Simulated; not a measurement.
# Zn(0001) / 5.0 Å / 1 layer Tc(0001) / 4.5 Å / Zn(0001): current against voltage, part 2 of 2

How does Zn(0001) / 5.0 Å / 1 layer Tc(0001) / 4.5 Å / Zn(0001) conduct as the bias rises, and where does the voltage fall?

unnamed code; plane-wave DFT, PBE, PAW files; density and current solved under bias between two reservoirs (Landauer), atoms on ideal sites; PAW set dft+soft_1.

So far. Step 2 (With a voltage probe of 25 meV): The biased cycles converged, and the potential of a lead differs from one period to the next by at most 58 meV, more than the few hundredths of an eV wanted.

## Step 3: Coherent transport alone

The probe is taken away, which leaves coherent transport: elastic scattering and the film's resonances stay, the loss of phase and energy in the film goes, and states bound in the film are filled by rule, by the side they lie on.

input.yaml reads:

```yaml
crystal:
  lattice:
    - [2.6648, 0.0, 0.0]
    - [-1.3324, 2.307784496, 0.0]
    - [0.0, 0.0, 68.0203]
  atoms:
    - { symbol: Zn, position: [0.3333333333, 0.6666666667, 0.1029104547] }
    - { symbol: Zn, position: [0.6666666667, 0.3333333333, 0.1392723937] }
    - { symbol: Zn, position: [0.3333333333, 0.6666666667, 0.1756343327] }
    - { symbol: Zn, position: [0.6666666667, 0.3333333333, 0.2119962717] }
    - { symbol: Zn, position: [0.3333333333, 0.6666666667, 0.2483582107] }
    - { symbol: Zn, position: [0.6666666667, 0.3333333333, 0.2847201497] }
    - { symbol: Zn, position: [0.3333333333, 0.6666666667, 0.3210820887] }
    - { symbol: Zn, position: [0.6666666667, 0.3333333333, 0.3574440277] }
    - { symbol: Zn, position: [0.3333333333, 0.6666666667, 0.3938059667] }
    - { symbol: Zn, position: [0.6666666667, 0.3333333333, 0.4301679058] }
    - { symbol: Tc, position: [0.3333333333, 0.6666666667, 0.5036753734] }
    - { symbol: Zn, position: [0.6666666667, 0.3333333333, 0.5698320942] }
    - { symbol: Zn, position: [0.3333333333, 0.6666666667, 0.6061940333] }
    - { symbol: Zn, position: [0.6666666667, 0.3333333333, 0.6425559723] }
    - { symbol: Zn, position: [0.3333333333, 0.6666666667, 0.6789179113] }
    - { symbol: Zn, position: [0.6666666667, 0.3333333333, 0.7152798503] }
    - { symbol: Zn, position: [0.3333333333, 0.6666666667, 0.7516417893] }
    - { symbol: Zn, position: [0.6666666667, 0.3333333333, 0.7880037283] }
    - { symbol: Zn, position: [0.3333333333, 0.6666666667, 0.8243656673] }
    - { symbol: Zn, position: [0.6666666667, 0.3333333333, 0.8607276063] }
    - { symbol: Zn, position: [0.3333333333, 0.6666666667, 0.8970895453] }
kpoints:
  mp_grid: { grid: [8, 8, 1] }
hamiltonian:
  xc: pbe
  pseudopotentials: { kind: paw, paw: { Zn: "soft_1/Zn.paw" } }
scf:
  occupations: { method: fermi_dirac, width: 0.1 }
  max_iter: 80
output:
  current_voltage:
    leads: [[4, 6], [15, 17]]
    bias: [0.5]
    kmesh: [16, 16]
    de: 0.036
    electrode_ends: [9, 11]
  write_potential: true
  write_density: true
  volumetric_format: npy
```

On the command line:

```console
$ dft run input.yaml --threads 4 --pin off --max-ram 15360MiB --backend cpu --events-out ev --progress --plain --runs-dir out
```

Numbers of over 12 decimals in the logs are rounded to 6 here.

Log:

```text
[...]
Crystal: 21 atoms, lattice volume = 418.310 Å³
Basis set: ecut = 500 eV, 10557 PW (Γ)
Bands: 153, of which v1, the nominal top of the filled ones, is band 128 counted from 1 (127 counted from 0)
Symmetry: 6 space group operations
[...]
k-points: 10 of 64 (time reversal used)
[...]
SCF iter   1: F=—  HF=-71787.273607 eV  |F-HF|=—  |Δ(HF+E_count)|=         —  Δρ=9.14e-2  dr2=1.41e3  ethr=3.10e-3  ⟨swp⟩=9.0  Hψ=7557  notcnv=0  defer=59
[...]
SCF iter  18: F=-71775.735830 eV  HF=-71775.735830 eV  |F-HF|=2.19e-8  |Δ(HF+E_count)|=   3.00e-9  Δρ=1.76e-6  dr2=2.43e-8  ethr=3.92e-11  ⟨swp⟩=12.5  Hψ=7091  notcnv=0
SCF 1 converged in 18 iterations: F = -71775.735830 eV  dr2 = 2.43e-8
[...]
bias +0 V, iteration  1: dr2 4.64e-2 eV, mean Fermi level 7.6697 eV
bias +0 V, iteration  2: dr2 1.04e-3 eV, mean Fermi level 7.6644 eV
bias +0 V, iteration  3: dr2 8.22e-4 eV, mean Fermi level 7.6664 eV
bias +0 V, iteration  4: dr2 5.93e-5 eV, mean Fermi level 7.6660 eV
bias +0 V, iteration  5: dr2 4.55e-6 eV, mean Fermi level 7.6658 eV
bias +0 V, iteration  6: dr2 6.74e-7 eV, mean Fermi level 7.6658 eV
bias +0 V, iteration  7: dr2 2.51e-7 eV, mean Fermi level 7.6658 eV
bias +0 V, iteration  8: dr2 2.16e-8 eV, mean Fermi level 7.6658 eV
bias +0.5 V, iteration  1: dr2 6.70e1 eV, mean Fermi level 7.7297 eV
bias +0.5 V, iteration  2: dr2 1.85e1 eV, mean Fermi level 7.6737 eV
bias +0.5 V, iteration  3: dr2 4.62e-1 eV, mean Fermi level 7.6644 eV
bias +0.5 V, iteration  4: dr2 1.92e-3 eV, mean Fermi level 7.6709 eV
bias +0.5 V, iteration  5: dr2 3.84e-3 eV, mean Fermi level 7.6723 eV
bias +0.5 V, iteration  6: dr2 2.48e-3 eV, mean Fermi level 7.6703 eV
bias +0.5 V, iteration  7: dr2 1.90e-4 eV, mean Fermi level 7.6705 eV
bias +0.5 V, iteration  8: dr2 1.07e-4 eV, mean Fermi level 7.6710 eV
bias +0.5 V, iteration  9: dr2 4.30e-5 eV, mean Fermi level 7.6711 eV
bias +0.5 V, iteration 10: dr2 4.81e-6 eV, mean Fermi level 7.6710 eV
bias +0.5 V, iteration 11: dr2 1.44e-7 eV, mean Fermi level 7.6711 eV
bias +0.5 V, iteration 12: dr2 4.02e-7 eV, mean Fermi level 7.6711 eV
bias +0.5 V, iteration 13: dr2 2.14e-8 eV, mean Fermi level 7.6711 eV
transmission: 129 of 1290 steps passed
transmission: 258 of 1290 steps passed
[...]
transmission: 1290 of 1290 steps passed
[...]
SCF converged after 18 iterations
Free energy (F): -71775.735830 eV
[...]
Internal energy: -71775.470092 eV  (E = F + TS)
E sigma→0 (E₀):  -71775.602961 eV
Entropy (-TS):   -0.265738 eV (-12.654 meV/atom)
Fermi energy:    7.669839 eV
[...]
--- Band table (eV; the first three rows and the last of 10) ---
  k-point 0: bands = [... 124 lower, 3.9241, 4.7123, 4.7366, 5.7117, 6.1682, 6.2834, 6.4899, 6.4899, ... 21 higher]
  k-point 1: bands = [... 124 lower, 4.2972, 5.3163, 5.3510, 6.0093, 6.1028, 6.6134, 6.7292, 7.0181, ... 21 higher]
  k-point 2: bands = [... 124 lower, 5.3876, 5.9911, 6.3799, 6.6713, 7.0099, 7.0838, 8.0707, 8.1184, ... 21 higher]
  k-point 9: bands = [... 124 lower, 7.9404, 7.9422, 7.9499, 7.9640, 8.0895, 9.0833, 9.0864, 9.1093, ... 21 higher]
--- Current–voltage curve ---
[...]
electrodes : end at 29.26 and 38.76 Å
  density    : 186 bands, filled at a thermal energy of 1.000e-1 eV; current at 300 K
[...]
At 0 V the conductance is 2.5300e-6 S, 4.1140e13 S/m².
  At 0.5 V, more electrons lie in bound states, which couple to no lead and are filled by their side, than have moved since 0 V: before a thin film that holds them the field can be low. See output.current_voltage.electrode_ends.
```

Elapsed: 5.3 min, on 4 threads of Arm Neoverse V2, shared host; peak memory 2.6 GiB.

This step gave:

- conductance at 0 V: 4.11e13 S/m²
- conductance at 0 V per cell: 0.03265 G₀
- current at 0.5 V: 9.23e-7 A
- voltage drop at 0.5 V: 0.4921 V
- I/V at the lowest positive bias, per cell: 0.02383 G₀

Cell area 6.150 Å². The current through one cell, I by bias:

```
bias (V)  current through one cell, I (μA)
   0.000                                 0
   0.500                             0.923
```

Curves for up to five of the biases; the window between the two Fermi levels is ±V/2. Table of transmission per spin, zone mean by energy, zero at the mean Fermi level; read off at these points:

```
energy (eV)     0 V   0.5 V
     -0.540       -  0.0162
     -0.432       -  0.0267
     -0.288  0.0320  0.0307
     -0.180  0.0316  0.0296
     -0.108  0.0394  0.0243
     -0.072  0.0264  0.0216
      0.000  0.0258  0.0232
      0.072  0.0650  0.0165
      0.180  0.0222  0.0207
      0.288  0.0656  0.0448
      0.432       -  0.0220
      0.540       -  0.0322
```

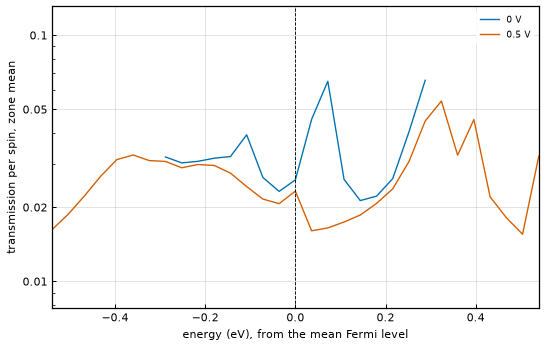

Transmission per spin, zone mean, plotted against energy.

Open channels of the leads at 0 V, zone mean against energy, zero at the Fermi level:

```
energy (eV)  channels left  channels right
     -0.288          0.730           0.730
     -0.252          0.730           0.730
     -0.216          0.730           0.730
     -0.180          0.730           0.730
     -0.144          0.730           0.730
     -0.108          0.684           0.684
     -0.072          0.684           0.684
     -0.036          0.684           0.684
      0.000          0.660           0.660
      0.036          0.660           0.660
      0.072          0.660           0.660
      0.108          0.660           0.660
      0.144          0.637           0.637
      0.180          0.637           0.637
      0.216          0.637           0.637
      0.252          0.602           0.602
      0.288          0.566           0.566
```

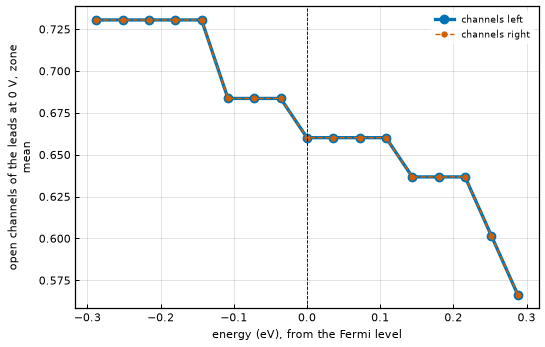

Open channels of the leads at 0 V, zone mean against energy.

Table of Hartree potential energy less that at 0 V, planar mean, 0.5 V by z:

```
z (Å)  Hartree potential energy less that at 0 V, planar mean, 0.5 V (eV)
    0                                                            -0.00208
    5                                                               0.226
   10                                                               0.255
   15                                                               0.254
   20                                                               0.251
   25                                                               0.249
   30                                                               0.242
   35                                                             -0.0707
   40                                                              -0.238
   45                                                              -0.241
   50                                                              -0.237
   55                                                              -0.244
   60                                                              -0.242
   65                                                              -0.140
```

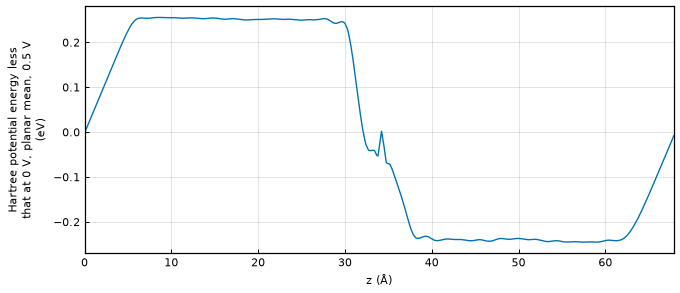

Hartree potential energy less that at 0 V, planar mean, 0.5 V, plotted against z.

The conductance at 0 V is 4.1e13 S/m², 2.6 % under the 4.2e13 S/m² of the last finished run.

## Step 4: Outcome

| Quantity | Value |
| --- | --- |
| conductance at 0 V, with the probe | 4.2e13 S/m² |
| current density at 0.5 V, with the probe | 2.08e13 A/m² |
| voltage drop at 0.5 V, with the probe | 0.485 V |

With the voltage probe the junction passes 2.1e13 A/m² at 0.5 V and has a conductance of 4.2e13 S/m² at 0 V. With 0.034 G0 per surface cell the junction is in the tunnelling regime. 97.1 % of the bias falls between the cuts in the two leads at 0.5 V, the rest at the reservoirs. The leads' potential fails to repeat by up to 58 meV, more than the few hundredths of an eV wanted. On every other k-point the current with the probe differs by up to 52 % (at 0.5 V), so these currents give the order of magnitude alone. On every other k-point the current without the probe differs by up to 47 % (at 0.5 V), so the mesh isn't converged. With the voltage probe the current at 0.5 V is 1.38 times that of coherent transport alone, a difference no larger than the currents' own change on the half mesh. Tc(0001) is compressed by 2.7 % in plane to fit Zn(0001).

[Logs are printed without paths, hosts, clocks, repeated set-up lines and the standing remarks that a program may print on its own settings, such as how far it seeks lower states.]

[Hosts, paths, dates, database ids (printed as entryN), source tags and the programs' standing remarks are cut or masked in the printed files.]
